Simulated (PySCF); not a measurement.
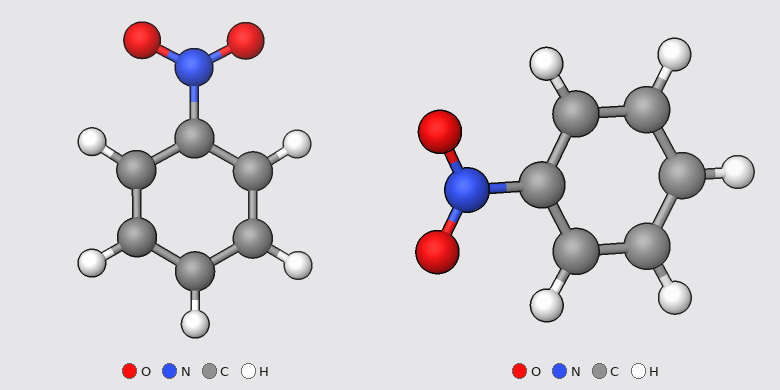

Two views of one molecule.

The computed structure is the end point of a PBE0-D3(BJ)/def2-SVP optimisation. No frequency run is at hand to confirm it as a minimum.

Identify the structure.

It has 14 atoms: 6 carbon, 5 hydrogen, 1 nitrogen and 2 oxygen (C6H5NO2). Its SMILES string is `O=[N+]([O-])c1ccccc1`. Independent rings (smallest set): 1 of 6 members, 1 of them aromatic. All atoms lie on one plane. Coordination: 1 N trigonal planar; 6 C trigonal planar.

The parts below concern this one geometry. Atoms keep their numbers from picture to picture.

**Geometry**

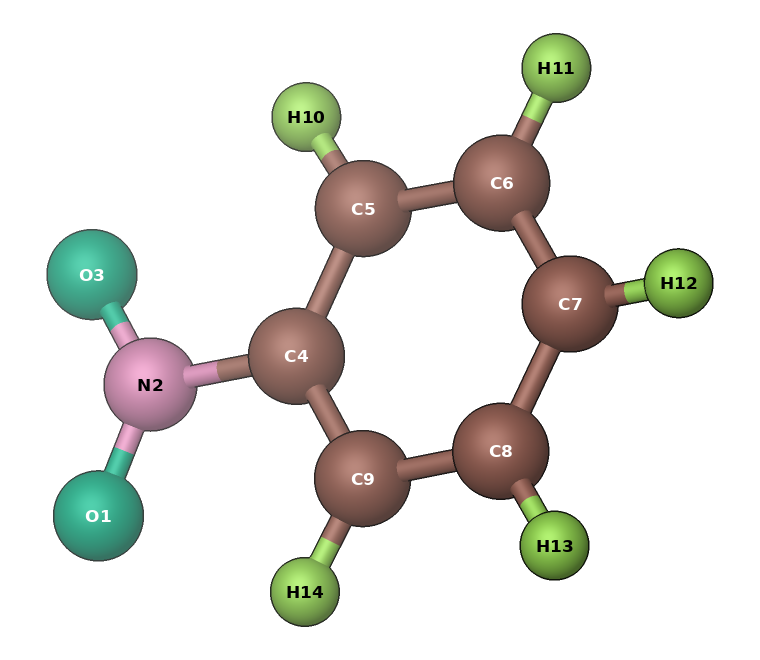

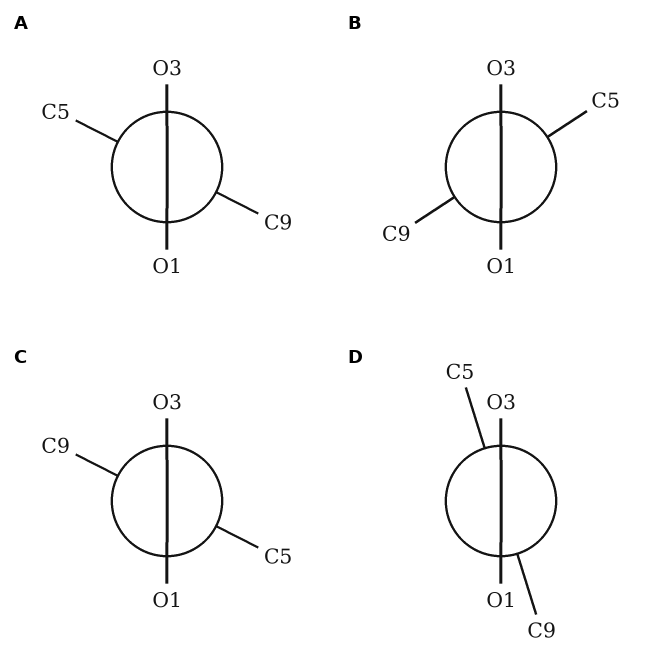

Distant atoms are faded towards the background colour. Bonds that would overlap in a projection are set slightly apart. No frequency run is at hand to confirm it as a minimum.

Question: Which Newman projection shows the view along N2–C4, with N2 in front?

Answer: D. The torsion angle O1–N2–C4–C5 is 177°, antiperiplanar (anti).

**NMR shielding**

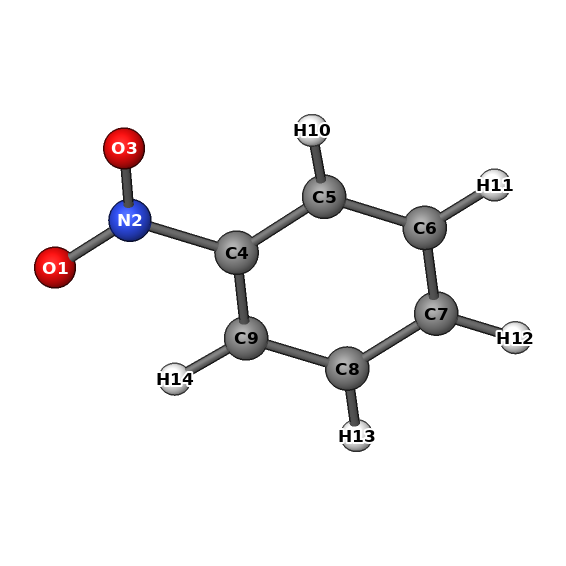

The questions are on isotropic NMR shieldings of the C atoms. No frequency run is at hand to confirm it as a minimum. Method: GIAO ωB97X-D/pcSseg-1 NMR shielding, non-relativistic, IEF-PCM chloroform (PySCF 2.14.0).

List the isotropic NMR shieldings of the C atoms.

| atom | σ (ppm) |
| --- | --- |
| C4 | 30.7 |
| C5 | 53.1 |
| C6 | 48.5 |
| C7 | 40.6 |
| C8 | 48.5 |
| C9 | 53.0 |

**Electronic properties**

No frequency run is at hand to confirm it as a minimum. Method: ωB97X-D/def2-SVPD in chloroform (IEF-PCM) (PySCF 2.14.0). Excitations: vertical, linear response.

Question: Give the lowest vertical singlet excitation at this level.

Answer: 4.17 eV.

Question: Give the HOMO–LUMO gap at this level.

Answer: 8.77 eV.

Question: What is the dipole moment?

Answer: 5.64 D.

Question: What is the brightest of the 6 lowest singlets?

Answer: 6.57 eV.

**Quadrupole coupling**

No frequency run is at hand to confirm it as a minimum. Electric field gradients from the ground-state density, PBE0/pcSseg-1 in chloroform (IEF-PCM) (PySCF 2.14.0), non-relativistic apart from any core potentials.

Give the largest field-gradient component, the quadrupole coupling constant and the asymmetry for 17O at O1 (Q = −25.6 mb), 14N at N2 (Q = 20.44 mb).

```
atom  V_zz (a.u.)  e²qQ/h (MHz)     η
  O1       −2.301         13.84  0.58
  N2       −0.289         −1.39  0.64
```

Wall time of the runs with 14 atoms in the input: PBE0/pcSseg-1 NMR shielding, 36 s; wB97X-D/pcSseg-1 NMR shielding, 47 s; TDDFT wB97X-D/def2-SVPD, 59 s; PBE0-D3(BJ)/def2-SVP geometry optimisation, 87 s. They ran on one thread of Intel Xeon Platinum 8488C. The times give a sense of scale, and aren't a controlled comparison. The hosts were shared with other jobs.
